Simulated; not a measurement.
# Run report: C, single-point calculation

The run: single-point calculation of C (C2/m, 4 atoms in the cell). Method and program: DFT PBE, scalar-relativistic, plane waves, PAW, no spin polarisation.

The structure was made by a generator, so it may or may not be a known phase. Figures and captions count atoms from 1; the log counts them from 0 in places.

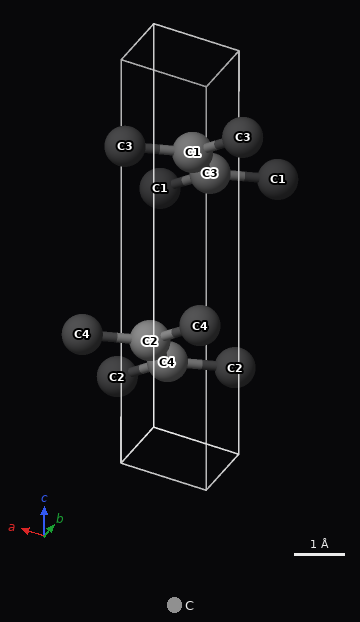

**Figure 1.** The structure (ball-and-stick view of the cell of the calculation, seen at an oblique angle; neighbours outside the cell are drawn fainter; atoms are numbered from 1 in the order of the input). Near neighbours in the crystal (not all of them lie inside the picture): C has 3 C at 1.42 Å.

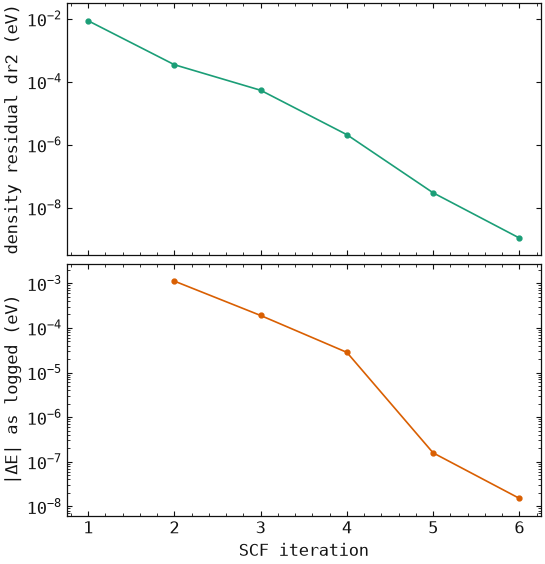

**Figure 2.** Convergence of the self-consistent field: density residual dr2 and size of the energy change against the SCF iteration. The residual falls at every step.

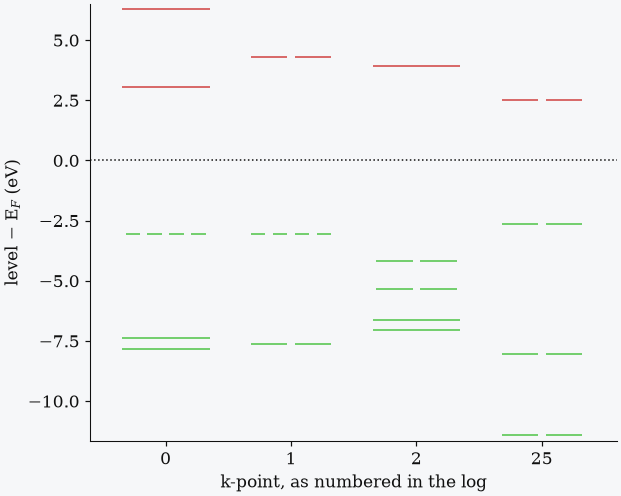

**Figure 3.** Kohn–Sham levels near the Fermi level (dotted) at the few k-points that the log prints; levels within 0.02 eV of each other stand side by side. The system is metallic on the full mesh.

The input that produced these results follows, with the program's output.

### Input file
```yaml
crystal:
  lattice:
    - [-2.4664119128, 0.0, 0.0120385426]
    - [-1.2332059564, 2.1360008124, 0.0060192713]
    - [-0.0817435564, 0.0, -8.5971048507]
  atoms:
    - { symbol: C, position: [0.4166723994, 0.6666552012, 0.75] }
    - { symbol: C, position: [0.9166723994, 0.6666552012, 0.25] }
    - { symbol: C, position: [0.0833276006, 0.3333447988, 0.75] }
    - { symbol: C, position: [0.5833276006, 0.3333447988, 0.25] }
basis:
  ecutwfc: 420
kpoints:
  mp_grid: { grid: [6, 6, 2] }
hamiltonian:
  xc: pbe
scf:
  occupations: { method: gaussian, width: 0.1 }
  lower_state_search: "off"
output:
  forces: true
  stress: true
  eigenvalues: true
```

Launch command:
```bash
dft run input.yaml --threads 1 --pin off --max-ram 2560MiB --backend cpu --events-out ev --progress --plain --runs-dir out
```

### Output
```
Engine: dft, aarch64-unknown-linux-gnu
Pseudopotentials: kind: paw
Pseudopotential: C, paw, valence charge 4, recommended cutoff 420 eV (normal), C.paw
Functional definition: PBE
  parameter kappa = 0.804
  parameter beta = 0.06672455060314922
  exchange = pbe_x(kappa = kappa, mu = beta*pi^2/3)
  correlation = pbe_c(beta = beta)
Crystal: 4 atoms, lattice volume = 45.294 Å³
Basis set: ecut = 420 eV, 839 PW (Γ), exchange–correlation on 36×36×120 points (8 copies of the dense FFT grid, shifted against one another)
Bands: 12, of which v1, the nominal top of the filled ones, is band 8 counted from 1 (7 counted from 0)
Symmetry: 8 space group operations
Space group: C2/m (ITA 12), of the structure as read, at distance tolerance 3.6e-5 Å
k-points: 26 of 72
Non-local potential: C, projectors of the file, l = 0: 2, l = 1: 2, l = 2: 1
PAW form: soft (Blöchl's): semilocal exchange-correlation on the pseudo side does not see the compensation charge
PAW one-centre angular grid: C, 110 points (default); XC on 64 Gauss nodes
Initial density: superposition of atomic densities (neutral atoms: chi_scale 0, normalization atom), corrected by the library's trained network
Initial wavefunctions: pseudopotential atomic-orbital guess
Functional: x = pbe(κ = 0.804, μ = 0.2195149727645171), c = pbe(β = 0.06672455060314922)
SCF iter   1: F=—  HF=-1003.678805 eV  |F-HF|=—  |Δ(HF+E_count)|=         —  Δρ=4.05e-3  dr2=8.60e-3  ethr=1.77e-3  ⟨swp⟩=5.5  Hψ=1783  notcnv=0
preconditioner: auto → LDOS  [metal: Δε(μ)=0.004 eV  Ē_g=15.314 eV  σ=0.100 eV  W_gap=0.02  n_scr=6 (ndim 8)  ℏωp=22.1 eV  f_vac=0.245  D(μ)=1.93/eV (n_scr^D=6)  β→1.0]
SCF iter   2: F=—  HF=-1003.677687 eV  |F-HF|=—  |Δ(HF+E_count)|=   1.12e-3  Δρ=1.17e-3  dr2=3.46e-4  ethr=5.37e-5  ⟨swp⟩=2.6  Hψ=787  notcnv=0
SCF iter   3: F=—  HF=-1003.677877 eV  |F-HF|=—  |Δ(HF+E_count)|=   1.90e-4  Δρ=2.60e-4  dr2=5.35e-5  ethr=2.16e-6  ⟨swp⟩=2.7  Hψ=506  notcnv=0
SCF iter   4: F=—  HF=-1003.677906 eV  |F-HF|=—  |Δ(HF+E_count)|=   2.83e-5  Δρ=6.34e-5  dr2=2.08e-6  ethr=3.35e-7  ⟨swp⟩=2.9  Hψ=523  notcnv=0
iter 5 did not close the SCF: its close was put off for the readings that it lacked (scf_convergence_deferred on its scf_iter line)
SCF iter   5: F=-1003.677906 eV  HF=-1003.677906 eV  |F-HF|=1.24e-8  |Δ(HF+E_count)|=   1.58e-7  Δρ=9.72e-6  dr2=2.97e-8  ethr=1.30e-8  ⟨swp⟩=2.5  Hψ=509  notcnv=0
SCF iter   6: F=-1003.677906 eV  HF=-1003.677906 eV  |F-HF|=1.33e-9  |Δ(HF+E_count)|=   1.51e-8  Δρ=2.55e-6  dr2=1.09e-9  ethr=1.86e-10  ⟨swp⟩=2.8  Hψ=1204  notcnv=0
the search or the solves at the SCF's close seem to have found levels that the self-consistency loop had missed (the run counts 2). By its estimate they hold under 1e-12 electrons; where the run keeps them, the occupations were computed again with them
SCF 1 converged in 6 iterations: F = -1003.677906 eV  dr2 = 1.09e-9
  greatest PAW one-centre occupation: 0.672 electrons in one spin orbital (limit 2), on the C atom at site 3 (counted from 0), in its partial waves of l = 0
SCF converged after 6 iterations
Free energy (F): -1003.677906 eV
Harris-Foulkes:  -1003.677906 eV  (|F-HF|=1.33e-9)
Internal energy: -1003.668317 eV  (E = F + TS)
E sigma→0 (E₀):  -1003.673111 eV
Entropy (-TS):   -0.009589 eV (-2.397 meV/atom)
Fermi energy:    4.530128 eV
--- Per-component energies (eV) ---
  E_band       = -73.750550
  E_kinetic    = 363.337532
  E_local      = -916.678506  (includes V_loc(G=0)·N_el)
  E_nonlocal   = 109.148395
  E_hartree    = 317.556450
  E_xc         = -191.832397
  E_vxc        = -237.469462  (∫ρ·V_xc dr)
  E_paw        = -397.365012  (= ΣΔE_a)
  E_vpaw       = -27.200901  (= ΣTr[D̂ρ^β])
  E_aug_tail   = 0.000030  (compensation charges beyond the density's cutoff)
  E_ewald      = -287.834809
  E_smearing   = -0.009589  (= −TS)
  E_closure    = 0.000000  (closes the sum)
  Σ components = -1003.677906   (vs F -1003.677906, Δ=0.00e0)
--- Forces (eV/Å), atoms counted from 1 ---
  atom   1  C     -0.00000000     0.00140116     0.00000000
  atom   2  C     -0.00000000     0.00140116     0.00000000
  atom   3  C      0.00000000    -0.00140116    -0.00000000
  atom   4  C      0.00000000    -0.00140116    -0.00000000
  max |Σ_I F_I| component: 5.55e-17 eV/Å
--- Stress (GPa, compression-positive) ---
        0.520968       0.000000       0.000485
        0.000000       0.475101       0.000000
        0.000485       0.000000      -0.178274
  P = ⅓ Tr σ = 0.2726 GPa (2.726 kbar)
--- Band table (eV; the first three rows and the last of 26) ---
  k-point 0: bands = ["-15.0027", "-14.9698", "-3.3087", "-2.8525", "1.4827", "1.4846", "1.4846", "1.4853", "7.5919", "10.8200", "12.8500", "12.8518"]
  k-point 1: bands = ["-14.9863", "-14.9863", "-3.0902", "-3.0902", "1.4831", "1.4831", "1.4844", "1.4844", "8.8226", "8.8226", "12.8527", "12.8527"]
  k-point 2: bands = ["-14.3484", "-14.3172", "-2.5227", "-2.0826", "-0.8078", "-0.8037", "0.3506", "0.3527", "8.4493", "11.6025", "12.8187", "12.8736"]
  k-point 25: bands = ["-10.5609", "-10.5604", "-6.8810", "-6.8807", "-3.5267", "-3.5266", "1.8724", "1.8804", "7.0421", "7.0491", "14.2637", "14.2978"]
```

### Results in brief

```csv
quantity,value
outcome,converged
space group (tolerance 0.01 Å),C2/m (12)
electrons treated,16
free energy,−1003.6779 eV
Fermi energy,4.530 eV
gap on the k-point mesh,none (metallic)
pressure,0.27 GPa
largest force (length of the vector),0.001 eV/Å
hardware,"1 thread of Arm Neoverse V2, 24 GiB of memory available, shared host"
wall time,0.92 s
peak memory,0.27 GiB
```

### Notes

The k-point mesh is coarse (a preliminary or cheap run), so energies and forces are approximate.
